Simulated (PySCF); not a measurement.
# C₇H₉FO: excited-state relaxation

Wanted: excited-state relaxation for C₇H₉FO (`CO/C=C1\C=CC[C@@H]1F`).

Programs: PySCF 2.14.0, with routines of our own; each step states its level. All values are computed. Atoms count from 0.

## 1. The system as given

18 atoms, charge 0, multiplicity 1; geometry from: GFN2-xTB.

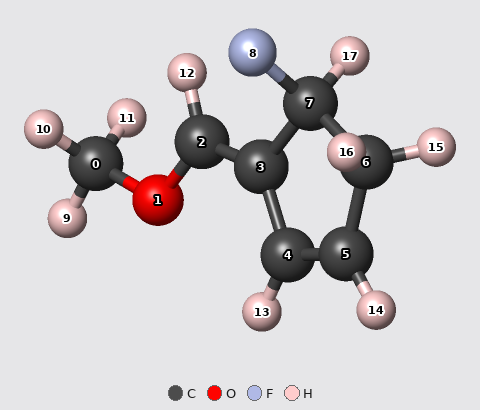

The starting geometry (carbon dark grey, oxygen red, fluorine light blue, hydrogen pink).

## 2. Relaxing the molecule at HF/def2-SV(P)

What the job is given:

```
{"job": {"xc": "HF", "basis": "def2-SV(P)", "grid": 1, "kind": "geom"}, "charge": 0, "multiplicity": 1}
C      3.104428    -0.276659    -1.611798
O      2.015258     0.339915    -0.967889
C      0.884860    -0.404044    -0.885262
C     -0.218275     0.032123    -0.268332
C     -0.426695     1.287255     0.421787
C     -1.644078     1.340942     0.960924
C     -2.432285     0.092323     0.699722
C     -1.486693    -0.779801    -0.141241
F     -1.238906    -1.989757     0.492445
H      3.915607     0.449313    -1.606577
H      3.421571    -1.179350    -1.079339
H      2.859560    -0.538437    -2.646778
H      0.911061    -1.386983    -1.343907
H      0.337179     2.040946     0.472956
H     -2.055443     2.152589     1.533814
H     -3.366415     0.303412     0.176609
H     -2.678694    -0.422441     1.631020
H     -1.910798    -1.055028    -1.114569
```

On the command line:

```
OMP_NUM_THREADS=1 python excited_run.py task.json out
```

This one command runs all jobs of the session in turn.

Standard output:

```text
step   0  E = -444.19868937  max force = 0.017098
step   1  E = -444.20018569  max force = 0.004044
step   2  E = -444.20025252  max force = 0.001431
step   3  E = -444.20025431  max force = 0.002109
step   4  E = -444.20028566  max force = 0.000861
step   5  E = -444.20027391  max force = 0.001927
step   6  E = -444.20028720  max force = 0.000704
step   7  E = -444.20028974  max force = 0.000296
optimisation converged
```

It took 40 s on 1 thread of Arm Neoverse V1, shared host; peak memory 0.55 GiB.

Relaxation path:

```csv
step,energy from step 0 (eV),largest force component (eV/Å)
0,0.0000,0.8792
1,-0.0407,0.2080
2,-0.0425,0.0736
3,-0.0426,0.1084
4,-0.0434,0.0443
5,-0.0431,0.0991
6,-0.0435,0.0362
7,-0.0435,0.0152
```

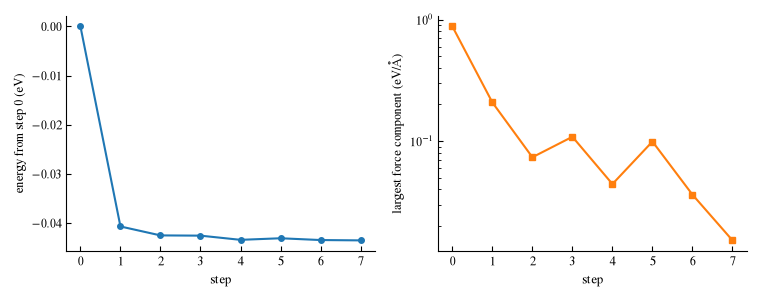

Energy and force, step by step.

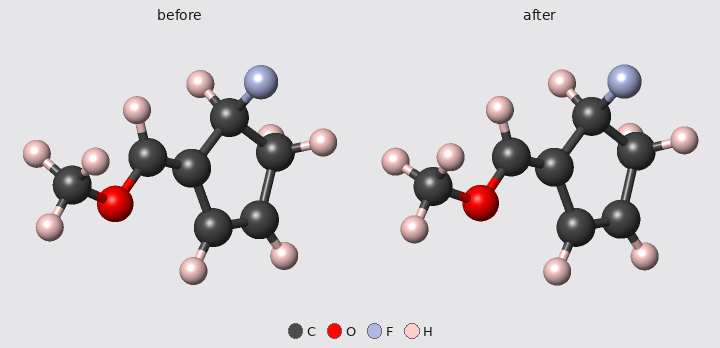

The geometry before (left) and after (right).

Close pairs (by a distance rule), those that changed most:

```csv
bond,before (Å),after (Å),change (Å)
C3–C4,1.447,1.469,+0.021
C7–F8,1.388,1.370,-0.018
O1–C2,1.356,1.340,-0.016
C0–O1,1.408,1.394,-0.014
C2–C3,1.337,1.325,-0.012
C5–C6,1.500,1.510,+0.010
C7–H17,1.097,1.089,-0.008
C5–H14,1.075,1.082,+0.007
```

The next job starts from the end point, and lists it.

```csv
at the end point,value
point group (found at 0.08 Å tolerance),C1
"rotational constants (GHz, main isotopes)","3.218, 0.998, 0.795"
dipole moment (D),2.07
```

## 3. Excited-state relaxation: TDA HF/def2-SV(P)

What the job is given:

```
{"job": {"kind": "xopt", "state": "S1", "method": "TDA", "freq": false, "xc": "HF", "basis": "def2-SV(P)", "grid": 1}, "charge": 0, "multiplicity": 1}
C      3.093563    -0.229152    -1.628387
O      2.033512     0.281493    -0.881149
C      0.903487    -0.436832    -0.839948
C     -0.199924    -0.007072    -0.244606
C     -0.415571     1.270617     0.446752
C     -1.642534     1.333986     0.952649
C     -2.441849     0.084460     0.670853
C     -1.480128    -0.811462    -0.133601
F     -1.269602    -1.999156     0.515817
H      3.922966     0.467583    -1.527521
H      3.406126    -1.209060    -1.255650
H      2.829024    -0.315448    -2.686559
H      0.942324    -1.415720    -1.307605
H      0.343273     2.035737     0.523433
H     -2.043167     2.170467     1.510822
H     -3.360405     0.299743     0.117457
H     -2.734019    -0.435574     1.586927
H     -1.887060    -1.074698    -1.108466
```

With the program's defaults for keys left out, this is: TDA HF/def2-SV(P) excited-state geometry optimisation, gas phase.

Standard output:

```text
final grid: 68992 points
cycle   1  E = -444.0409646229  dE =  2.360e+00  |g| = 7.593e-01  |ddm| = 4.323e+00
cycle   2  E = -444.1707921802  dE = -1.298e-01  |g| = 3.772e-01  |ddm| = 1.088e+00
cycle   3  E = -444.1976680339  dE = -2.688e-02  |g| = 9.216e-02  |ddm| = 4.641e-01
cycle   4  E = -444.2001246311  dE = -2.457e-03  |g| = 2.103e-02  |ddm| = 1.609e-01
cycle   5  E = -444.2002703873  dE = -1.458e-04  |g| = 6.380e-03  |ddm| = 3.576e-02
cycle   6  E = -444.2002861897  dE = -1.580e-05  |g| = 1.922e-03  |ddm| = 1.246e-02
cycle   7  E = -444.2002892373  dE = -3.048e-06  |g| = 8.864e-04  |ddm| = 5.351e-03
cycle   8  E = -444.2002896827  dE = -4.454e-07  |g| = 2.655e-04  |ddm| = 2.404e-03
cycle   9  E = -444.2002897368  dE = -5.410e-08  |g| = 7.828e-05  |ddm| = 9.682e-04
cycle  10  E = -444.2002897414  dE = -4.645e-09  |g| = 3.326e-05  |ddm| = 2.517e-04
cycle  11  E = -444.2002897422  dE = -7.468e-10  |g| = 8.881e-06  |ddm| = 1.089e-04
converged SCF energy = -444.2002897422

vertical S1 at the ground-state geometry: 6.3693 eV
step    E(state)/Eh    max force   excitation/eV  root
  0    -443.95752832   0.125444     6.5466      1
  1    -443.98293776   0.037244     5.0041      1
  2    -443.98361395   0.018297     5.2951      1
  3    -443.98591323   0.010613     5.2701      1
  4    -443.98708026   0.005562     5.2209      1
  5    -443.98873664   0.009568     5.1016      1
  6    -443.99108317   0.011073     4.7393      1
  7    -443.99500712   0.016024     3.9326      1
  8    -444.00368377   0.022050     2.1999      1
  9    -443.73993849   0.094531     8.3007      1
 10    -444.02329167   0.049382     1.1001      1
 11    -444.01923534   0.050132     1.1837      1
 12    -444.04050369   0.077605     0.5701      1
optimisation not converged (near crossing with ground state)
```

It took 2.7 min on 1 thread of Arm Neoverse V1, shared host; peak memory 0.84 GiB.

Diagnosis: The excited state lay within 0.8 eV of the ground state, the driver's bar for a possible crossing, so it stopped. Cure: use a multireference or spin-flip method there. Numbers from the part that failed are no properties of the molecule.

## 4. Excited-state relaxation: UKS HF/def2-SV(P)

Settings changed since step 3:

```diff
@@ -1,2 +1,2 @@
-{"job": {"kind": "xopt", "state": "S1", "method": "TDA", "freq": false, "xc": "HF", "basis": "def2-SV(P)", "grid": 1}, "charge": 0, "multiplicity": 1}
+{"job": {"kind": "xopt", "state": "T1", "method": "UKS", "freq": false, "xc": "HF", "basis": "def2-SV(P)", "grid": 1}, "charge": 0, "multiplicity": 1}
 C      3.093563    -0.229152    -1.628387
```

Method: UKS HF/def2-SV(P) excited-state geometry optimisation, gas phase.

Standard output:

```text
final grid: 68992 points
cycle   1  E = -444.0409646229  dE =  2.360e+00  |g| = 7.593e-01  |ddm| = 4.323e+00
cycle   2  E = -444.1707921802  dE = -1.298e-01  |g| = 3.772e-01  |ddm| = 1.088e+00
cycle   3  E = -444.1976680339  dE = -2.688e-02  |g| = 9.216e-02  |ddm| = 4.641e-01
cycle   4  E = -444.2001246311  dE = -2.457e-03  |g| = 2.103e-02  |ddm| = 1.609e-01
cycle   5  E = -444.2002703873  dE = -1.458e-04  |g| = 6.380e-03  |ddm| = 3.576e-02
cycle   6  E = -444.2002861897  dE = -1.580e-05  |g| = 1.922e-03  |ddm| = 1.246e-02
cycle   7  E = -444.2002892373  dE = -3.048e-06  |g| = 8.864e-04  |ddm| = 5.351e-03
cycle   8  E = -444.2002896827  dE = -4.454e-07  |g| = 2.655e-04  |ddm| = 2.404e-03
cycle   9  E = -444.2002897368  dE = -5.410e-08  |g| = 7.828e-05  |ddm| = 9.682e-04
cycle  10  E = -444.2002897414  dE = -4.645e-09  |g| = 3.326e-05  |ddm| = 2.517e-04
cycle  11  E = -444.2002897422  dE = -7.468e-10  |g| = 8.881e-06  |ddm| = 1.089e-04
converged SCF energy = -444.2002897422

vertical T1 at the ground-state geometry: 2.9318 eV
step    E(state)/Eh    max force   <S^2>
  0    -444.08082368   0.162852    2.0202
  1    -444.13448460   0.066505    2.0356
  2    -444.13763971   0.031894    2.1369
  3    -444.14030767   0.019268    2.1372
  4    -444.14074942   0.018722    2.1069
  5    -444.14165152   0.007482    2.1282
  6    -444.14163166   0.013156    2.1494
  7    -444.14208863   0.002689    2.1425
  8    -444.14229602   0.003717    2.1428
  9    -444.14259643   0.005949    2.1439
 10    -444.14315335   0.006359    2.1523
 11    -444.14425718   0.009866    2.1651
 12    -444.14530347   0.012231    2.1717
 13    -444.14803668   0.012635    2.1819
 14    -444.14880660   0.015158    2.2012
 15    -444.14766905   0.023139    2.2126
 16    -444.15266044   0.008286    2.2077
 17    -444.15479000   0.006882    2.2078
 18    -444.15655786   0.005217    2.2088
 19    -444.15703601   0.003956    2.2091
 20    -444.15720716   0.001217    2.2091
 21    -444.15723611   0.000799    2.2092
 22    -444.15725161   0.000612    2.2090
 23    -444.15725605   0.000349    2.2090
optimisation converged
vertical emission -3.5553 eV, adiabatic 1.1710 eV, Stokes shift 6.4871 eV, reorganisation 1.7608 (excited) and 4.7263 eV (ground)
```

It took 3.5 min on 1 thread of Arm Neoverse V1, shared host; peak memory 0.71 GiB.

In short:

```csv
quantity,value
"vertical gap at the ground-state geometry, T1",2.93 eV
"adiabatic energy, T1",1.17 eV
"vertical gap at the relaxed geometry, T1",-3.56 eV
"difference of the two gaps, T1",6.49 eV
"geometry moved (RMSD), T1",0.935 Å
```

Bonds of the start that changed most:

```csv
bond,start (Å),end (Å)
C2–C3,1.325,1.475
C3–C4,1.469,1.396
C4–C5,1.329,1.395
O1–C2,1.340,1.351
C7–C3,1.516,1.511
C2–H12,1.086,1.089
```

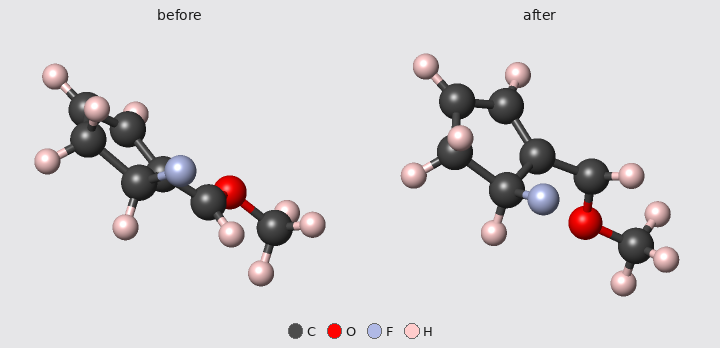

Before and after.

Mulliken spin populations:

C0 -0.01; O1 0.06; C2 1.00; C3 0.89; C4 -0.81; C5 1.05; C6 -0.14; C7 -0.07; F8 0.01; H9 0.00; H10 0.01; H11 0.01; H12 -0.05; H13 0.05; H14 -0.08; H15 0.03; H16 0.03; H17 0.02

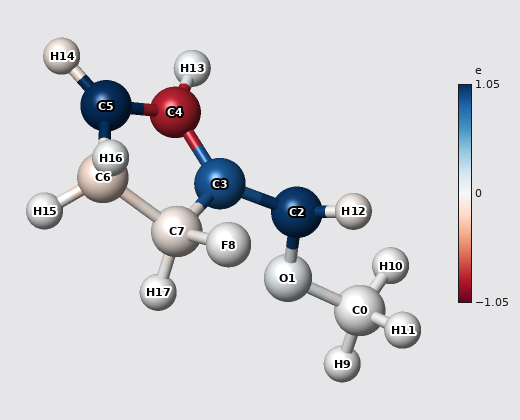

Mulliken spin populations, as colours on the atoms.

## 5. Summary of results

| quantity | value |
| --- | --- |
| point group | C1 |
| rotational constants (main isotopes) | 3.22, 1.00, 0.79 GHz |
| vertical gap at the ground-state geometry, T1 (step 4, UKS HF/def2-SV(P)) | 2.93 eV |
| adiabatic energy, T1 (step 4, UKS HF/def2-SV(P)) | 1.17 eV |
| vertical gap at the relaxed geometry, T1 (step 4, UKS HF/def2-SV(P)) | -3.56 eV |
| difference of the two gaps, T1 (step 4, UKS HF/def2-SV(P)) | 6.49 eV |
| runs | 1 failed, 0 ended on unsound input |

In words: Over 7 steps the energy fell by 0.044 eV; of the close pairs, C3–C4 changed most, 1.447 to 1.469 Å. In step 4 the harmonic model is doubtful. In step 4 the state is spin-contaminated. Where no frequencies were run, the relaxed excited state may be a saddle. In step 4 the gap at the relaxed geometry is under 0.8 eV (below zero), where a single closed-shell reference fails, so that gap and differences built on it are unreliable. In step 4 (excited-state relaxation), among the bonds C2–C3 changes most, from 1.325 to 1.475 Å. The atoms move far more than that, so angles or torsions carry the main change.
